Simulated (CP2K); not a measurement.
**MNDO run of C2H9AlSi (SMILES [CH3][Al]([CH3])[SiH3])**

Aim: the vertical electron affinity of C2H9AlSi at MNDO, from 2 runs. 

The results are computed with CP2K 2026.2.

3 further runs of the same task are left out: 1 that didn't finish, 2 set aside as unsound or not needed.

### 1 The structure to begin with

C2H9AlSi has 13 atoms, charge 0, and is taken as a singlet. SMILES: `[CH3][Al]([CH3])[SiH3]`. Geometry: a rough force-field guess.

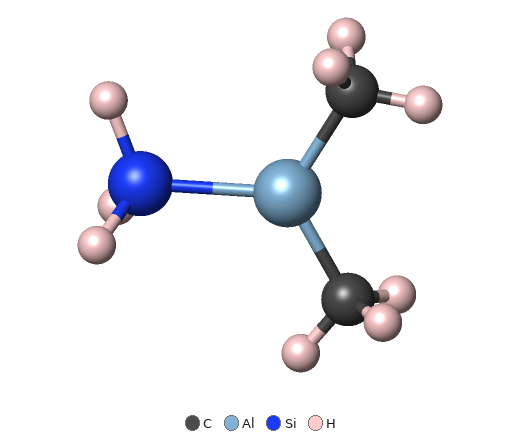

Viewed from a chosen angle; carbon dark grey, aluminium light blue, silicon blue, hydrogen pink.

### 2 Energy and gradient at MNDO

Contents of molecule.pdb:

```
HETATM    1 C    MOL A   1      -0.438   1.883  -0.530  1.00  0.00           C
HETATM    2 Al   MOL A   1       0.059   0.104   0.041  1.00  0.00          AL
HETATM    3 C    MOL A   1       1.577  -0.118   1.259  1.00  0.00           C
HETATM    4 Si   MOL A   1      -1.045  -1.773  -0.728  1.00  0.00          SI
HETATM    5 H    MOL A   1      -1.358   1.843  -1.238  1.00  0.00           H
HETATM    6 H    MOL A   1      -0.759   2.550   0.346  1.00  0.00           H
HETATM    7 H    MOL A   1       0.383   2.416  -1.072  1.00  0.00           H
HETATM    8 H    MOL A   1       2.424  -0.724   0.773  1.00  0.00           H
HETATM    9 H    MOL A   1       1.274  -0.604   2.245  1.00  0.00           H
HETATM   10 H    MOL A   1       2.035   0.876   1.544  1.00  0.00           H
HETATM   11 H    MOL A   1      -1.057  -1.842  -2.171  1.00  0.00           H
HETATM   12 H    MOL A   1      -2.506  -1.675  -0.288  1.00  0.00           H
HETATM   13 H    MOL A   1      -0.568  -2.971  -0.167  1.00  0.00           H
END
```

Contents of mol.inp:

```
&GLOBAL
  PROJECT mol
  RUN_TYPE ENERGY_FORCE
  PRINT_LEVEL MEDIUM
&END GLOBAL

&FORCE_EVAL
  METHOD QS
  &DFT
    CHARGE 0
    MULTIPLICITY 1
    &QS
      METHOD MNDO
      EPS_DEFAULT 1.0E-10
      &SE
        &COULOMB
          CUTOFF [angstrom] 50
          RC_RANGE [angstrom] 0
        &END COULOMB
        &EXCHANGE
          CUTOFF [angstrom] 50
          RC_RANGE [angstrom] 0
        &END EXCHANGE
      &END SE
    &END QS
    &POISSON
      PERIODIC NONE
      POISSON_SOLVER ANALYTIC
    &END POISSON
    &SCF
      SCF_GUESS ATOMIC
      EPS_SCF 1.0E-07
      MAX_SCF 80
      ADDED_MOS 4
      &DIAGONALIZATION
        ALGORITHM STANDARD
      &END DIAGONALIZATION
      &MIXING
        METHOD DIRECT_P_MIXING
        ALPHA 0.4
      &END MIXING
    &END SCF
    &PRINT
      &MOMENTS
        PERIODIC F
        REFERENCE COM
        MAX_MOMENT 1
      &END MOMENTS
      &MO ON
        ENERGIES T
        OCCUPATION_NUMBERS T
        NDIGITS 6
        &EACH
          QS_SCF 0
        &END EACH
        ADD_LAST NUMERIC
      &END MO
      &HIRSHFELD OFF
      &END HIRSHFELD
    &END PRINT
  &END DFT
  &SUBSYS
    &CELL
      ABC [angstrom] 16.9 17.5 16.4
      PERIODIC NONE
    &END CELL
    &TOPOLOGY
      COORD_FILE_NAME molecule.pdb
      COORD_FILE_FORMAT PDB
      CONN_FILE_FORMAT OFF
      &CENTER_COORDINATES
      &END CENTER_COORDINATES
    &END TOPOLOGY
  &END SUBSYS
  &PRINT
    &FORCES ON
    &END FORCES
  &END PRINT
&END FORCE_EVAL
```

Started as:

```
$ OMP_NUM_THREADS=1 cp2k.psmp -i mol.inp > mol.out 2>&1
```

Output:

```text
CP2K| version string:                                       CP2K version 2026.2
[...]
 GLOBAL| Method name                                                        CP2K
[...]
 GLOBAL| Run type                                                   ENERGY_FORCE
[...]
                             - Atoms:                                         13
[...]
                             - Spherical basis functions:                     25
[...]
 Number of electrons:                                                         24
[...]
     1 P_Mix/Diag. 0.40E+00    0.0     0.79996147       -12.6696390578 -1.27E+01
[...]
    20 DIIS/Diag.  0.36E-07    0.0     0.00000007       -19.0488022563 -7.11E-15
  *** SCF run converged in    20 steps ***
  Core-core repulsion energy [eV]:                           1230.13519053605455
  Core Hamiltonian energy [eV]:                              -723.04476964858691
  Two-electron integral energy [eV]:                        -2050.86938218508294
  Electronic energy [eV]:                                   -1748.47946074112838
  Total energy [eV]:                                         -518.34427020507383
  Atomic reference energy [eV]:                               518.78362705232132
  Heat of formation [kcal/mol]:                                10.13181039396452
[...]
 SE_DIPOLE| Moment [Debye]         -0.36081336       0.21712905       0.12470257
 SE_DIPOLE| Derivative [a.u.]       0.00000000       0.00000000       0.00000000
 ENERGY| Total FORCE_EVAL ( QS ) energy [hartree]            -19.048802256346235
 FORCES| Atomic forces [hartree/bohr]
 FORCES|   Atom     x               y               z               |f|
 FORCES|      1 -2.11210750E-02 -1.05432354E-02  5.10445338E-03   2.41519164E-02
 FORCES|      2  1.93828860E-02  1.58354691E-02  1.03815252E-02   2.70967602E-02
 FORCES|      3 -5.88682777E-03  5.63374049E-03 -9.41145064E-03   1.24486616E-02
 FORCES|      4 -3.95512651E-02  9.35828252E-04 -8.68558442E-04   3.95718680E-02
 FORCES|      5  3.01038834E-02  4.37100137E-04  2.13063130E-02   3.68835170E-02
 FORCES|      6  9.66419135E-03 -1.82055090E-02 -1.97095200E-02   2.85184560E-02
 FORCES|      7 -7.87348463E-03 -7.67263614E-03  6.07619329E-03   1.25610999E-02
 FORCES|      8 -2.56553063E-02  1.29396797E-02  1.29015980E-02   3.14973218E-02
 FORCES|      9  5.42415547E-03  6.82864974E-03 -2.49683708E-02   2.64475228E-02
 FORCES|     10 -8.31150664E-03 -1.54160531E-02 -6.04999219E-03   1.85293886E-02
 FORCES|     11  2.69713062E-03  4.27284390E-04  2.47533953E-02   2.49035673E-02
 FORCES|     12  4.31168941E-02 -2.02168633E-03 -1.26884779E-02   4.49905684E-02
 FORCES|     13 -1.98967545E-03  1.08213681E-02 -6.82710810E-03   1.29487537E-02
[...]
```

Wall time 1.2 s (1 thread of AMD EPYC 7R43 (Zen 3), shared host); peak memory 0.18 GiB.

### 3 The doublet anion, same level

molecule.pdb is that of step 2.

Contents of molecule.inp:

```
&GLOBAL
  PROJECT molecule
  RUN_TYPE ENERGY_FORCE
  PRINT_LEVEL MEDIUM
&END

&FORCE_EVAL
  METHOD QUICKSTEP
  &DFT
    CHARGE -1
    MULTIPLICITY 2
    SPIN_POLARIZED T
    &QS
      METHOD MNDO
      EPS_DEFAULT 1.0E-10
      &SE
        &COULOMB
          CUTOFF [angstrom] 50
          RC_RANGE [angstrom] 0
        &END
        &EXCHANGE
          CUTOFF [angstrom] 50
          RC_RANGE [angstrom] 0
        &END
      &END
    &END
    &POISSON
      PERIODIC NONE
      POISSON_SOLVER ANALYTIC
    &END
    # self-consistent field
    &SCF
      SCF_GUESS ATOMIC
      EPS_SCF 1.0E-07
      MAX_SCF 50
      &OT ON
        MINIMIZER DIIS
        PRECONDITIONER FULL_ALL
      &END
      &OUTER_SCF
        EPS_SCF 1.0E-07
        MAX_SCF 8
      &END
    &END
    # extra output
    &PRINT
      &MOMENTS
        PERIODIC F
        REFERENCE COM
        MAX_MOMENT 1
      &END
      &MO_CUBES
        NLUMO 5
        NHOMO -1
        WRITE_CUBE F
      &END
      &HIRSHFELD OFF
      &END
    &END
  &END
  # structure
  &SUBSYS
    &CELL
      ABC [angstrom] 16.9 17.5 16.4
      PERIODIC NONE
    &END
    &TOPOLOGY
      COORD_FILE_NAME molecule.pdb
      COORD_FILE_FORMAT PDB
      CONN_FILE_FORMAT OFF
      &CENTER_COORDINATES
      &END
    &END
  &END
  # extra output
  &PRINT
    &FORCES ON
    &END
  &END
&END
```

Started as:

```
$ OMP_NUM_THREADS=1 cp2k.psmp molecule.inp > molecule.out
```

Output:

```text
CP2K| version string:                                       CP2K version 2026.2
[...]
 GLOBAL| Method name                                                        CP2K
[...]
 GLOBAL| Run type                                                   ENERGY_FORCE
[...]
                             - Atoms:                                         13
[...]
                             - Spherical basis functions:                     25
[...]
 Number of electrons:                                                         13
[...]
     1 OT DIIS     0.15E+00    0.0     0.16872118       -14.1154071406 -1.41E+01
[...]
    18 OT DIIS     0.15E+00    0.0     0.00000009       -19.0977442906 -1.13E-12
  *** SCF run converged in    18 steps ***
  Core-core repulsion energy [eV]:                           1230.13519053605455
  Core Hamiltonian energy [eV]:                              -721.66886238842244
  Two-electron integral energy [eV]:                        -2056.28475766674137
  Electronic energy [eV]:                                   -1749.81124122179313
  Total energy [eV]:                                         -519.67605068573857
  Atomic reference energy [eV]:                               518.78362705232132
  Heat of formation [kcal/mol]:                               -20.57977951526712
[...]
 SE_DIPOLE| Moment [Debye]          0.32948414       1.89992122       0.87034481
 SE_DIPOLE| Derivative [a.u.]       0.00000000       0.00000000       0.00000000
 *** WARNING in qs_scf_post_se.F:140 :: Printing of MO cube files not ***
 *** implemented for Semi-Empirical method.                           ***
 ENERGY| Total FORCE_EVAL ( QS ) energy [hartree]            -19.097744290597852
 FORCES| Atomic forces [hartree/bohr]
 FORCES|   Atom     x               y               z               |f|
 FORCES|      1 -1.92709173E-02 -1.43810256E-02  6.41217454E-03   2.48857013E-02
 FORCES|      2  9.99596499E-03 -7.09316347E-04  4.65836737E-03   1.10509200E-02
 FORCES|      3 -9.30086415E-03  4.78528170E-03 -1.26941257E-02   1.64482772E-02
 FORCES|      4 -1.84529386E-02  3.66707581E-02  1.37186335E-02   4.32834420E-02
 FORCES|      5  2.83019875E-02  1.26002932E-03  1.97329895E-02   3.45250785E-02
 FORCES|      6  8.81427931E-03 -1.57660509E-02 -1.92366688E-02   2.63876734E-02
 FORCES|      7 -7.48402682E-03 -5.42047456E-03  4.84557583E-03   1.04341654E-02
 FORCES|      8 -2.29565672E-02  1.18036401E-02  1.36765987E-02   2.92126556E-02
 FORCES|      9  6.47673863E-03  5.90169470E-03 -2.27322552E-02   2.43625444E-02
 FORCES|     10 -7.17426475E-03 -1.40078483E-02 -5.29810325E-03   1.66060166E-02
 FORCES|     11 -1.14270448E-03 -5.67694622E-03  1.99586468E-02   2.07817486E-02
 FORCES|     12  3.65172208E-02 -8.00368805E-03 -1.47647373E-02   4.01940780E-02
 FORCES|     13 -4.32390800E-03  3.54394597E-03 -8.27709601E-03   9.98829574E-03
[...]
```

Wall time 2.8 s (1 thread of AMD EPYC 7R43 (Zen 3), shared host); peak memory 0.18 GiB.

### 4 Summary of results

At MNDO:

| quantity | value |
| --- | --- |
| singlet C2H9AlSi: total energy | -19.04880 Eh |
| singlet C2H9AlSi: dipole moment | 0.44 D |
| singlet C2H9AlSi: HOMO energy | -9.25 eV |
| singlet C2H9AlSi: LUMO energy | -1.00 eV |
| singlet C2H9AlSi: HOMO–LUMO gap | 8.24 eV |
| singlet C2H9AlSi: heat of formation at this unrelaxed shape | 10.1 kcal/mol |
| singlet C2H9AlSi: largest force on an atom | 2.314 eV/Å |
| doublet anion: total energy | -19.09774 Eh |
| doublet anion: heat of formation at this unrelaxed shape | -20.6 kcal/mol |
| doublet anion: largest force on an atom | 2.226 eV/Å |
| vertical electron affinity (to the doublet anion) | 1.332 eV |

What this shows: At fixed nuclei the extra electron is bound by 1.33 eV (128 kJ/mol). The largest force (singlet C2H9AlSi) is 2.31 eV/Å: the shape isn't a stationary point for this species at this level. A minimal valence basis can't be trusted even for the sign of an electron affinity.
